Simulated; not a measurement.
# SbI3 bilayer (AB) in a perpendicular field

What dipole does a perpendicular field induce in the SbI3 bilayer (AB), and does the gap follow? A positive field points along +c.

Calculated with an electronic-structure code; plane-wave DFT, PBEsol-D3(BJ), built-in PAW.

**1. Starting point**

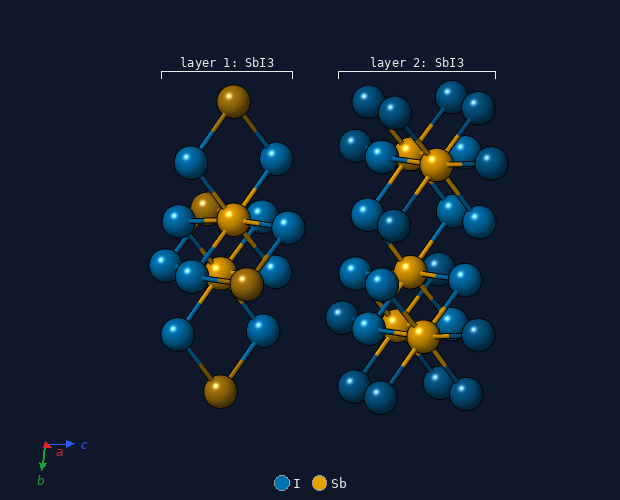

The cell as given, from the side, with the c axis across the page (iodine blue, antimony orange). Some periodic images of atoms are drawn too.

The cell holds 16 atoms: 12 I and 4 Sb. Its edges and angles: a = 6.907 Å, b = 6.907 Å, c = 50.199 Å, α = 90.0°, β = 90.0°, γ = 120.0°. Regions: layer 1: SbI3, 8 atoms (6 I and 2 Sb); layer 2: SbI3, 8 atoms (6 I and 2 Sb). Vacuum lies along c.

Coordinates:

```cif
data_structure
_symmetry_space_group_name_H-M 'P 1'
_symmetry_Int_Tables_number 1
_cell_length_a 6.9067
_cell_length_b 6.9067
_cell_length_c 50.1990
_cell_angle_alpha 90.000
_cell_angle_beta 90.000
_cell_angle_gamma 120.000
_cell_volume 2073.83
loop_
_atom_site_label
_atom_site_type_symbol
_atom_site_fract_x
_atom_site_fract_y
_atom_site_fract_z
_atom_site_occupancy
I1 I 0.64000 0.00000 0.40439 1
I2 I 0.00000 0.64000 0.40439 1
I3 I 0.36000 0.36000 0.40439 1
Sb4 Sb 0.33333 0.66667 0.43576 1
Sb5 Sb 0.66667 0.33333 0.43576 1
I6 I 0.36000 0.00000 0.46713 1
I7 I 0.00000 0.36000 0.46713 1
I8 I 0.64000 0.64000 0.46713 1
I9 I 0.30667 0.33333 0.53287 1
I10 I 0.66667 0.97333 0.53287 1
I11 I 0.02667 0.69333 0.53287 1
Sb12 Sb 0.00000 0.00000 0.56424 1
Sb13 Sb 0.33333 0.66667 0.56424 1
I14 I 0.02667 0.33333 0.59561 1
I15 I 0.66667 0.69333 0.59561 1
I16 I 0.30667 0.97333 0.59561 1
```

**2. Relaxing the slab**

The starting cell is a guess, so the in-plane lattice and the atoms are relaxed first, with the slab cut off from its images along the normal.

input.yaml

```yaml
crystal:
  lattice:
    - [6.90675, 0.0, 0.0]
    - [-3.453375, 5.9814209576, 0.0]
    - [0.0, 0.0, 50.198955999]
  atoms:
    - { symbol: I, position: [0.64, 0.0, 0.4043908802] }
    - { symbol: I, position: [0.0, 0.64, 0.4043908802] }
    - { symbol: I, position: [0.36, 0.36, 0.4043908802] }
    - { symbol: Sb, position: [0.3333333333, 0.6666666667, 0.4357608353] }
    - { symbol: Sb, position: [0.6666666667, 0.3333333333, 0.4357608353] }
    - { symbol: I, position: [0.36, 0.0, 0.4671307905] }
    - { symbol: I, position: [0.0, 0.36, 0.4671307905] }
    - { symbol: I, position: [0.64, 0.64, 0.4671307905] }
    - { symbol: I, position: [0.3066666667, 0.3333333333, 0.5328692095] }
    - { symbol: I, position: [0.6666666667, 0.9733333333, 0.5328692095] }
    - { symbol: I, position: [0.0266666667, 0.6933333333, 0.5328692095] }
    - { symbol: Sb, position: [0.0, 0.0, 0.5642391647] }
    - { symbol: Sb, position: [0.3333333333, 0.6666666667, 0.5642391647] }
    - { symbol: I, position: [0.0266666667, 0.3333333333, 0.5956091198] }
    - { symbol: I, position: [0.6666666667, 0.6933333333, 0.5956091198] }
    - { symbol: I, position: [0.3066666667, 0.9733333333, 0.5956091198] }
  periodic: [true, true, false]
kpoints:
  mp_grid: { grid: [6, 6, 1] }
hamiltonian:
  xc: pbesol
  dispersion: d3bj
scf:
  occupations: { method: fermi_dirac, width: 0.05 }
  convergence: { dr2_threshold: 1.0e-09 }
relax:
  f_tol: 0.004
  max_steps: 90
  cell: {}
output:
  write_potential: true
  write_density: true
  volumetric_format: npy
```

Launch:

```sh
> dft run input.yaml --threads 4 --pin off --max-ram 12288MiB --backend cpu --events-out ev --progress --plain --runs-dir out
```

Numbers of over 12 decimals in the logs are rounded to 6 here.

Output:

```text
Warning: relax.cell: scf.convergence.dr2_threshold = 1e-9 eV is looser than the 4.16537500851e-10 eV advised for a relaxation that steers and ends on the stress (1e-10 eV for each atom of the cell: 16, times the square of relax.cell.stress_2d_tol = 0.05 N/m over 19.6 Å (the atoms' height at the walk's start and 5 Å past either face), 2.551e-2 GPa, over a crystal's default 0.05). What an SCF threshold leaves in a stress goes as its square root, and in the free energy as the threshold itself, and one threshold admits the most on a small cell: [figures from the program's tests cut] Set scf.convergence.dr2_threshold to 4.16537500851e-10 eV or tighter. [rest of the remark cut]
Engine: dft, aarch64-unknown-linux-gnu
Pseudopotentials: kind: paw
Pseudopotential: I, paw, valence charge 17, recommended cutoff 420 eV (normal), I.paw
Pseudopotential: Sb, paw, valence charge 15, recommended cutoff 420 eV (normal), Sb.paw
Functional definition: PBEsol
  exchange = pbesol_x
  correlation = pbesol_c
Crystal: 16 atoms, lattice volume = 2073.828 Å³
Basis set: ecut = 420 eV, 40643 PW (Γ), exchange–correlation on 96×96×720 points (8 copies of the dense FFT grid, shifted against one another)
Bands: 159, of which v1, the nominal top of the filled ones, is band 132 counted from 1 (131 counted from 0)
Symmetry: 6 space group operations
Space group: P-3 (ITA 147), of the structure as read, at distance tolerance 1.3e-4 Å
k-points: 8 of 36
Non-local potential: I, projectors of the file, l = 0: 2, l = 1: 2, l = 2: 2, l = 3: 2
Non-local potential: Sb, projectors of the file, l = 0: 2, l = 1: 2, l = 2: 2, l = 3: 2
PAW form: soft (Blöchl's): semilocal exchange-correlation on the pseudo side does not see the compensation charge
PAW frozen core: I, regenerated for the run's functional, and the local potential with it (the file was generated under x = pbe(κ = 0.804, μ = 0.219515), c = pbe(β = 0.066725))
PAW frozen core: Sb, regenerated for the run's functional, and the local potential with it (the file was generated under x = pbe(κ = 0.804, μ = 0.219515), c = pbe(β = 0.066725))
PAW one-centre angular grid: I, 590 points (default); XC on 64 Gauss nodes
PAW one-centre angular grid: Sb, 590 points (default); XC on 64 Gauss nodes
Initial density: superposition of atomic densities (neutral atoms: chi_scale 0, normalization atom), corrected by the library's trained network
Initial wavefunctions: pseudopotential atomic-orbital guess
Functional: x = pbesol(κ = 0.804, μ = 0.123457), c = pbesol(β = 0.046)
SCF iter   1: F=—  HF=-114822.508378 eV  |F-HF|=—  |Δ(HF+E_count)|=         —  Δρ=1.27e-3  dr2=6.89e-2  ethr=1.77e-3  ⟨swp⟩=17.6  Hψ=8921  notcnv=0  defer=51
preconditioner: auto → Resta (q_TF=auto, 1.935 Å⁻¹)  ε∞=1.7  [insulator: Δε(μ)=2.070 eV  Ē_g=10.236 eV  σ=0.050 eV  W_gap=1.00  n_scr=246 (ndim 8)  ℏωp=8.3 eV  f_vac=0.732  D(μ)=0.00/eV (n_scr^D=0)  ε∞_Penn≈1.7  vacuum switching on, ρ_ref=7.6e-3 e/Å³]
SCF iter   2: F=—  HF=-114822.503746 eV  |F-HF|=—  |Δ(HF+E_count)|=   4.63e-3  Δρ=7.45e-4  dr2=1.02e-1  ethr=2.61e-5  ⟨swp⟩=4.2  Hψ=2912  notcnv=0  defer=126
SCF iter   3: F=—  HF=-114822.499153 eV  |F-HF|=—  |Δ(HF+E_count)|=   4.59e-3  Δρ=5.22e-4  dr2=4.83e-2  ethr=2.61e-5  ⟨swp⟩=3.0  Hψ=1597  notcnv=0  defer=126
SCF iter   4: F=—  HF=-114822.496264 eV  |F-HF|=—  |Δ(HF+E_count)|=   2.89e-3  Δρ=2.64e-4  dr2=8.06e-3  ethr=1.83e-5  ⟨swp⟩=1.8  Hψ=1260  notcnv=0  defer=126
SCF iter   5: F=—  HF=-114822.496145 eV  |F-HF|=—  |Δ(HF+E_count)|=   1.19e-4  Δρ=8.45e-5  dr2=5.28e-4  ethr=3.05e-6  ⟨swp⟩=2.8  Hψ=1611  notcnv=0  defer=126
SCF iter   6: F=—  HF=-114822.496276 eV  |F-HF|=—  |Δ(HF+E_count)|=   1.31e-4  Δρ=1.75e-5  dr2=6.39e-6  ethr=2.00e-7  ⟨swp⟩=3.0  Hψ=1844  notcnv=0  defer=126
SCF iter   7: F=—  HF=-114822.496042 eV  |F-HF|=—  |Δ(HF+E_count)|=   2.34e-4  Δρ=4.57e-6  dr2=8.10e-7  ethr=2.42e-9  ⟨swp⟩=3.4  Hψ=2803  notcnv=0  defer=126
SCF iter   8: F=—  HF=-114822.496042 eV  |F-HF|=—  |Δ(HF+E_count)|=   4.12e-7  Δρ=1.19e-6  dr2=4.03e-8  ethr=3.07e-10  ⟨swp⟩=3.0  Hψ=2478  notcnv=0  defer=126
SCF iter   9: F=—  HF=-114822.496043 eV  |F-HF|=—  |Δ(HF+E_count)|=   9.87e-8  Δρ=4.14e-7  dr2=5.07e-9  ethr=1.53e-11  ⟨swp⟩=3.0  Hψ=2540  notcnv=0  defer=126
SCF iter  10: F=-114822.496043 eV  HF=-114822.496043 eV  |F-HF|=6.26e-9  |Δ(HF+E_count)|=   2.01e-8  Δρ=1.33e-7  dr2=9.54e-10  ethr=1.00e-12  ⟨swp⟩=12.4  Hψ=8503  notcnv=0
SCF 1 converged in 10 iterations: F = -114822.496043 eV  dr2 = 9.54e-10
  greatest PAW one-centre occupation: 0.999 electrons in one spin orbital (limit 2), on the I atom at site 10 (counted from 0), in its partial waves of l = 2
relax step   1: F+E_penalty+E_count = -114822.49604257 eV  Δ(F+E_penalty+E_count) = +0.000e0 eV  max|allowed force component| = 2.716e0 eV/Å  Δτ_max = 0.0000 Å  P = +18.712 N/m  Ω = 2073.828 Å³  fix = [c, alpha, beta]  reactions: c +0.000 N/m  (10 SCF iters, accepted)
Crystal: 16 atoms, lattice volume = 2143.725 Å³
Basis set: ecut = 420 eV, 41933 PW (Γ), exchange–correlation on 96×96×720 points (8 copies of the dense FFT grid, shifted against one another)
Initial density: handed on by an earlier stage of this run
Initial wavefunctions: those handed on with the density
iter 1 solved again at ethr=1.72e-4 eV; its pass at ethr=3.10e-3 eV (dr2=4.54e-1 eV) is discarded
SCF iter   1: F=—  HF=-114828.296096 eV  |F-HF|=—  |Δ(HF+E_count)|=         —  Δρ=3.74e-3  dr2=4.24e-1  ethr=1.72e-4  ⟨swp⟩=7.8  Hψ=7347  notcnv=0  defer=6
preconditioner: auto → Resta (q_TF=auto, 1.924 Å⁻¹)  ε∞=1.7  [insulator: Δε(μ)=2.103 eV  Ē_g=9.743 eV  σ=0.050 eV  W_gap=1.00  n_scr=246 (ndim 8)  ℏωp=8.2 eV  f_vac=0.726  D(μ)=0.00/eV (n_scr^D=0)  ε∞_Penn≈1.7  vacuum switching on, ρ_ref=6.9e-3 e/Å³]
SCF iter   2: F=—  HF=-114828.225822 eV  |F-HF|=—  |Δ(HF+E_count)|=   7.03e-2  Δρ=1.86e-3  dr2=1.36e-1  ethr=1.61e-4  ⟨swp⟩=5.5  Hψ=2768  notcnv=0  defer=47
SCF iter   3: F=—  HF=-114828.216028 eV  |F-HF|=—  |Δ(HF+E_count)|=   9.79e-3  Δρ=1.22e-3  dr2=1.09e-1  ethr=5.16e-5  ⟨swp⟩=4.8  Hψ=2362  notcnv=0  defer=62
SCF iter   4: F=—  HF=-114828.206850 eV  |F-HF|=—  |Δ(HF+E_count)|=   9.18e-3  Δρ=7.08e-4  dr2=9.28e-3  ethr=4.11e-5  ⟨swp⟩=2.1  Hψ=1596  notcnv=0  defer=98
SCF iter   5: F=—  HF=-114828.206094 eV  |F-HF|=—  |Δ(HF+E_count)|=   7.55e-4  Δρ=3.43e-4  dr2=2.13e-3  ethr=3.51e-6  ⟨swp⟩=2.6  Hψ=1848  notcnv=0  defer=98
SCF iter   6: F=—  HF=-114828.206095 eV  |F-HF|=—  |Δ(HF+E_count)|=   5.19e-7  Δρ=7.65e-5  dr2=6.69e-5  ethr=8.08e-7  ⟨swp⟩=3.0  Hψ=1974  notcnv=0  defer=98
[...]
SCF iter   2: F=—  HF=-114829.123343 eV  |F-HF|=—  |Δ(HF+E_count)|=   9.79e-2  Δρ=2.85e-4  dr2=1.00e-4  ethr=9.58e-8  ⟨swp⟩=4.0  Hψ=2493  notcnv=0  defer=13
SCF iter   3: F=—  HF=-114829.159741 eV  |F-HF|=—  |Δ(HF+E_count)|=   3.64e-2  Δρ=1.27e-4  dr2=3.00e-4  ethr=3.79e-8  ⟨swp⟩=3.8  Hψ=2547  notcnv=0  defer=25  recentre
SCF iter   4: F=—  HF=-114829.167007 eV  |F-HF|=—  |Δ(HF+E_count)|=   7.27e-3  Δρ=7.04e-5  dr2=2.47e-5  ethr=3.79e-8  ⟨swp⟩=2.2  Hψ=1668  notcnv=0  defer=25
SCF iter   5: F=—  HF=-114829.171552 eV  |F-HF|=—  |Δ(HF+E_count)|=   4.54e-3  Δρ=9.98e-6  dr2=7.86e-7  ethr=9.37e-9  ⟨swp⟩=3.5  Hψ=1848  notcnv=0  defer=25
SCF iter   6: F=—  HF=-114829.171579 eV  |F-HF|=—  |Δ(HF+E_count)|=   2.72e-5  Δρ=1.49e-6  dr2=7.80e-8  ethr=2.98e-10  ⟨swp⟩=3.0  Hψ=1947  notcnv=0  defer=29
SCF iter   7: F=—  HF=-114829.171582 eV  |F-HF|=—  |Δ(HF+E_count)|=   3.44e-6  Δρ=5.26e-7  dr2=1.43e-8  ethr=2.95e-11  ⟨swp⟩=2.8  Hψ=1715  notcnv=0  defer=29
SCF iter   8: F=—  HF=-114829.171582 eV  |F-HF|=—  |Δ(HF+E_count)|=   6.23e-9  Δρ=2.22e-7  dr2=1.74e-9  ethr=5.42e-12  ⟨swp⟩=3.1  Hψ=1881  notcnv=0  defer=29
iter 9 met the thresholds in force, and the SCF goes on: an eigenvalue changes by 2.99 meV, over its tolerance of 1.02 meV (output.eigenvalues, Limitations)
SCF iter   9: F=-114829.171582 eV  HF=-114829.171582 eV  |F-HF|=1.67e-8  |Δ(HF+E_count)|=   1.13e-7  Δρ=5.56e-8  dr2=1.49e-10  ethr=1.00e-12  ⟨swp⟩=26.6  Hψ=10177  notcnv=0
iter 10 met the thresholds in force, and the SCF goes on: an eigenvalue changes by 3.05 meV, over its tolerance of 1.01 meV (output.eigenvalues, Limitations)
SCF iter  10: F=-114829.171582 eV  HF=-114829.171582 eV  |F-HF|=1.63e-8  |Δ(HF+E_count)|=  9.75e-10  Δρ=2.42e-8  dr2=2.42e-11  ethr=1.00e-12  ⟨swp⟩=7.4  Hψ=6217  notcnv=0
Mixer restart at iter 10: flushing history
SCF iter  11: F=-114829.171582 eV  HF=-114829.171582 eV  |F-HF|=1.15e-9  |Δ(HF+E_count)|=   1.66e-8  Δρ=3.28e-8  dr2=1.31e-10  ethr=1.00e-12  ⟨swp⟩=10.1  Hψ=6626  notcnv=0
SCF 10 converged in 11 iterations: F = -114829.171582 eV  dr2 = 1.31e-10
relax step  10: F+E_penalty+E_count = -114829.17158223 eV  Δ(F+E_penalty+E_count) = -6.747e-3 eV  max|allowed force component| = 7.294e-4 eV/Å  Δτ_max = 0.0000 Å  P = -0.017 N/m  Ω = 2265.096 Å³  fix = [c, alpha, beta]  reactions: c -0.000 N/m  stress off target by 1.67e-2 N/m on what of the cell is left free  SCF on the basis re-selected at this cell (its energy is not comparable with the rows above)  (11 SCF iters)
basis re-selected at this cell: Δ(F+E_penalty+E_count) = -6.747e-3 eV, ΔP = -0.019 N/m vs the last step (what re-selecting the basis moved, of the pressure what is left beyond the Pulay correction that the steps carried, after the strain that the cell walked since its last selection, with what the two solves' SCF thresholds leave and, on support functions, any second-order correction that the steps lacked; it is no measure of the basis error at this ecutwfc). The dense FFT grid was sized anew with the basis: this SCF ran on 50×50×360 points, the steps before it on 48×48×360, so part of this shift can come from that change (see relax.cell in the input reference). [rest of the remark cut]
SCF converged after 11 iterations
an eigenvalue changed by more than its tolerance at an iteration that met the thresholds in force, so the SCF went on 2 times, its first undamped step at iteration 10: the last check found none over its tolerance
Free energy (F): -114829.171582 eV
Harris-Foulkes:  -114829.171582 eV  (|F-HF|=1.15e-9)
Internal energy: -114829.171582 eV  (E = F + TS)
E sigma→0 (E₀):  -114829.171582 eV
Fermi energy:    -4.818179 eV
--- Per-component energies (eV) ---
  E_band       = -8509.941528
  E_kinetic    = 3096.654477
  E_local      = -1192947.161262  (includes V_loc(G=0)·N_el)
  E_nonlocal   = 379.038998
  E_hartree    = 594917.513054
  E_xc         = -2074.195195
  E_vxc        = -1924.240665  (∫ρ·V_xc dr)
  E_paw        = -74820.124477  (= ΣΔE_a)
  E_vpaw       = -6949.262540  (= ΣTr[D̂ρ^β])
  E_aug_tail   = 0.000199  (compensation charges beyond the density's cutoff)
  E_ewald      = 556617.141757
  E_disp       = -4.312266  (pairwise vdW)
  E_core_change = 6.273133  (= ΣΔE_core)
  E_smearing   = -0.000000  (= −TS)
  E_closure    = -0.000000  (closes the sum)
  Σ components = -114829.171582   (vs F -114829.171582, Δ=0.00e0)
--- Forces (eV/Å), atoms counted from 1 ---
  atom   1  I      0.00015651     0.00007952    -0.00006265
  atom   2  I     -0.00014712     0.00009578    -0.00006265
  atom   3  I     -0.00000939    -0.00017530    -0.00006265
  atom   4  Sb    -0.00000000    -0.00000000    -0.00072940
  atom   5  Sb     0.00000000     0.00000000     0.00060960
  atom   6  I      0.00006779    -0.00033098    -0.00023414
  atom   7  I      0.00025274     0.00022420    -0.00023414
  atom   8  I     -0.00032053     0.00010678    -0.00023414
  atom   9  I     -0.00006779     0.00033098     0.00023414
  atom  10  I     -0.00025274    -0.00022420     0.00023414
  atom  11  I      0.00032053    -0.00010678     0.00023414
  atom  12  Sb     0.00000000    -0.00000000    -0.00060960
  atom  13  Sb     0.00000000     0.00000000     0.00072940
  atom  14  I     -0.00015651    -0.00007952     0.00006265
  atom  15  I      0.00014712    -0.00009578     0.00006265
  atom  16  I      0.00000939     0.00017530     0.00006265
  max |Σ_I F_I| component: 1.65e-18 eV/Å
--- 2D stress c σ (N/m, compression-positive) ---
       -0.016683       0.000000      -0.000000
       -0.000000      -0.016683      -0.000000
       -0.000000      -0.000000      -0.000000
  P = ½ c Tr σ = -0.0167 N/m
--- Band table (eV; the first three rows and the last of 8) ---
  k-point 0: bands = [... 128 lower, -6.4286, -6.2729, -6.1956, -5.8762, -3.8499, -3.8037, -3.5912, -3.5912, ... 23 higher]
  k-point 1: bands = [... 128 lower, -6.3095, -6.1181, -5.9533, -5.8633, -3.6939, -3.6693, -3.6216, -3.5502, ... 23 higher]
  k-point 2: bands = [... 128 lower, -6.2666, -6.1245, -5.9497, -5.8996, -3.7013, -3.5842, -3.4626, -3.2683, ... 23 higher]
  k-point 7: bands = [... 128 lower, -6.3965, -6.3104, -6.3104, -6.1869, -3.6114, -3.5332, -3.5332, -3.3001, ... 23 higher]
  ° read free of the cell's end (the report's vacuum.weakly_bound_levels)
  °? not known for the slab's own: over its row's bound_up_to_ev there, or no deeper under its free states than its continued_xc_part_ev in size
--- Relaxed structure (9 steps of the walk, 9 accepted, 1 SCFs on fresh bases) ---
  F+E_penalty+E_count = -114829.17158223 eV   max|allowed force component| = 7.294e-4 eV/Å   (the final SCF, on the basis selected at the relaxed cell)
  cell:  # Å, volume = 2265.0956 Å³
    - [7.218228, -6.153871071489561e-18, 0]
    - [-3.609114, 6.251169, 0]
    - [0, 0, 50.198955999]
  atoms:
    - { symbol: I, position: [0.668296, -0.00129739, 0.399103] }
    - { symbol: I, position: [0.00129739, 0.669594, 0.399103] }
    - { symbol: I, position: [0.330406, 0.331704, 0.399103] }
    - { symbol: Sb, position: [0.333333, 0.666667, 0.434385] }
    - { symbol: Sb, position: [0.666667, 0.333333, 0.434442] }
    - { symbol: I, position: [0.329607, 0.00151042, 0.469590] }
    - { symbol: I, position: [-0.00151042, 0.328096, 0.469590] }
    - { symbol: I, position: [0.671904, 0.670393, 0.469590] }
    - { symbol: I, position: [0.337060, 0.331823, 0.530410] }
    - { symbol: I, position: [0.668177, 1.005237, 0.530410] }
    - { symbol: I, position: [-0.00523717, 0.662940, 0.530410] }
    - { symbol: Sb, position: [-1.878105217681692e-17, 2.504223280769109e-17, 0.565558] }
    - { symbol: Sb, position: [0.333333, 0.666667, 0.565615] }
    - { symbol: I, position: [-0.00162982, 0.334631, 0.600897] }
    - { symbol: I, position: [0.665369, 0.663739, 0.600897] }
    - { symbol: I, position: [0.336261, 1.001630, 0.600897] }
```

Run time: 9.3 min. Hardware: 4 threads of Arm Neoverse V2, shared host; peak memory 7.6 GiB.

Step by step:

```tsv
step	energy less that of the first step (eV)	largest force component (eV/Å)	volume (Å³)
1	0.0000	2.7163	2073.83
2	-5.7099	0.7564	2143.73
3	-6.5639	0.2947	2212.78
4	-6.6401	0.1654	2271.12
5	-6.6679	0.0241	2264.18
6	-6.6686	0.0145	2264.84
7	-6.6687	0.0108	2264.77
8	-6.6688	0.0041	2264.96
9	-6.6688	0.0007	2265.10
10*	-6.6755	0.0007	2265.10
```

Relaxation steps marked * repeat the geometry before them on a plane-wave basis chosen anew for their cell, so energy and pressure can jump there.

Forces are held to the 6 operations that the run works with; a distortion that breaks them can't arise in this run.

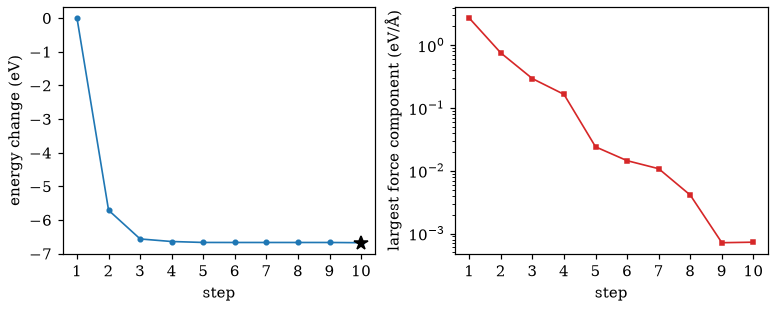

Energy and largest force along the relaxation. Stars mark steps on a basis chosen anew.

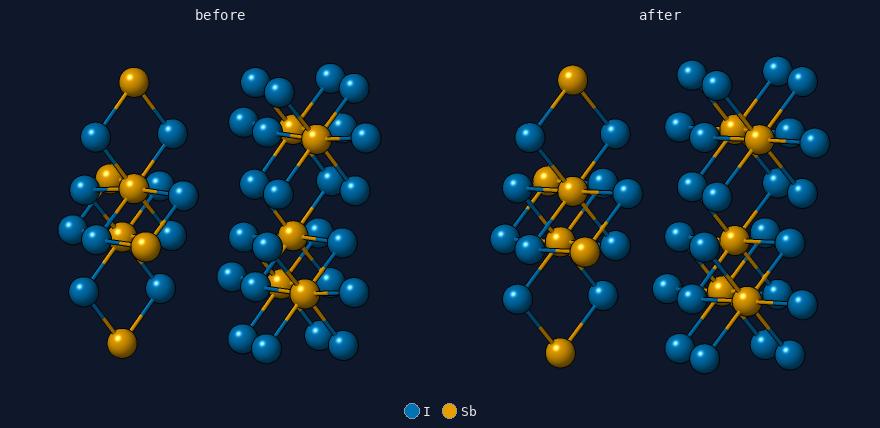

The structure before and after the relaxation, drawn at the same scale.

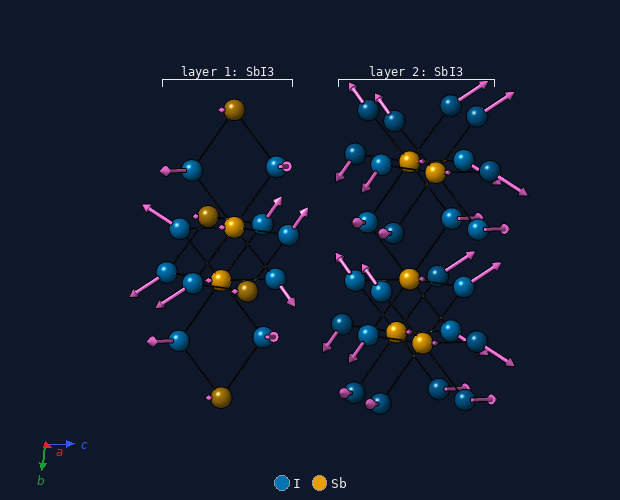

Displacements in the relaxation, exaggerated, measured against the changing cell; the longest in the cell stands for 0.34 Å. Some periodic images of atoms are drawn too.

```tsv
cell as run	before	after	change
a (Å)	6.907	7.218	+4.5 %
b (Å)	6.907	7.218	+4.5 %
```

The atoms that moved most (Å, along periodic axes as changes of fractional coordinates times the final cell, across vacuum about the mean position):

```tsv
atom	dx	dy	dz	length
I14	-0.209	0.008	0.265	0.338
I1	0.209	-0.008	-0.265	0.338
I3	-0.111	-0.177	-0.265	0.338
I16	0.111	0.177	0.265	0.338
I2	-0.097	0.185	-0.265	0.338
I15	0.097	-0.185	0.265	0.338
I10	-0.104	0.199	-0.123	0.257
I7	0.104	-0.199	0.123	0.257
```

Numbers from this step:

* gap on the k-mesh: 2.013 eV

The lattice constant a goes from 6.907 to 7.218 Å.

[end of part 1 of 3]

[Logs are printed without paths, hosts, clocks, repeated set-up lines and the standing remarks that a program may print on its own settings, such as how far it seeks lower states.]

[Hosts, paths, dates, database ids (printed as entryN), source tags and the programs' standing remarks are cut or masked in the printed files.]

[Maps of the electrostatic potential energy from the program leave out the sawtooth potential of an applied field or a dipole correction, so their vacuum need not be flat; planar profiles and work functions include it.]
